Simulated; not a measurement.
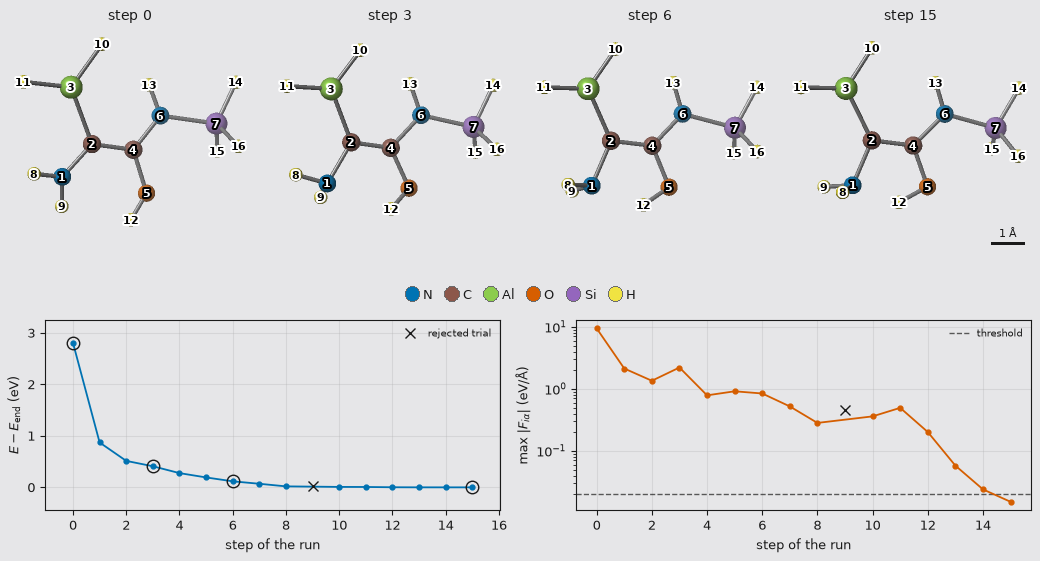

Frames of a relaxation of C₂H₉AlN₂OSi, marked on the history of the run. The picture is a ball-and-stick view, seen at a tilt.

The run prepares the start of a later molecular dynamics calculation, from a guessed geometry.

These are results of an electronic-structure code, UKS BHLYP-D4/STO-3G, not measurements. Settings: collinear spin; force threshold 0.02 eV/Å; at most 40 steps.

**Describe the path.**

H8 moves most after the best rigid fit: 1.11 Å. By element the largest moves are H 1.11 Å, N 0.42 Å, Al 0.26 Å, O 0.21 Å, C 0.18 Å, Si 0.14 Å. Among the contacts that change: Al3–H10 1.633 → 1.488 Å, C2–Al3 1.986 → 1.845 Å, N1–C2 1.369 → 1.505 Å, Al3–H11 1.602 → 1.486 Å. Bond angles that change, for instance: C4–O5–H12 126.3° → 95.6°, N1–C2–C4 123.8° → 105.7°, N1–C2–Al3 113.3° → 128.2°. The energy falls by 2.807 eV in 14 accepted moves (15 points after the start). Largest force component: 9.4 eV/Å at the start, 0.015 eV/Å at the end. The line search rejected the trial step at point 9 of the run, counted from 0. From step 0 to 3: H12 moves most (0.43 Å), energy −2.397 eV. From step 3 to 6: H8 moves most (0.58 Å), energy −0.293 eV. From step 6 to 15: H8 moves most (0.52 Å), energy −0.117 eV.

Limits of the set-up: STO-3G is a minimal basis, so the numbers are rough.

Time and hardware: the BHLYP-D4/STO-3G relaxation behind this (16 atoms in its input) took 2.3 min on one thread of Arm Neoverse V1, with a peak memory of 0.22 GiB. The command was `dft run input.yaml --threads 1 --pin off --max-ram 2048MiB --backend cpu --events-out ev --progress --plain --runs-dir out`. The host was shared with other jobs. The program was a development build.
